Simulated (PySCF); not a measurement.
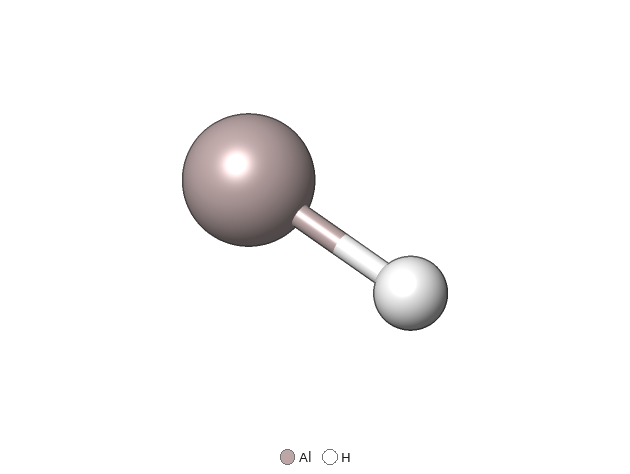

The geometry was computed by an optimisation with PBE0-D3(BJ)/def2-TZVP. No frequency run is at hand to confirm it as a minimum. Method: ωB97X-D/aug-cc-pVTZ, gas phase (PySCF 2.14.0). Excitations: vertical, linear response.

Computed properties:

The species is AlH (`[AlH]`).
- dipole moment: 0.06 D
- HOMO energy (Kohn–Sham orbital): −7.62 eV
- LUMO energy (Kohn–Sham orbital): −0.27 eV
- HOMO–LUMO gap: 7.35 eV
- mean static polarisability: 48.4 bohr³
- lowest vertical singlet excitation: 2.86 eV
- its oscillator strength: 0.050
- brightest of the 10 lowest singlets: 6.61 eV
- its oscillator strength: 0.37

Time and hardware: the TDDFT wB97X-D/aug-cc-pVTZ run behind this (2 atoms in its input) took 2 s of wall time on one thread of Arm Neoverse V1, with a peak memory of 0.28 GiB. The host was shared with other jobs.
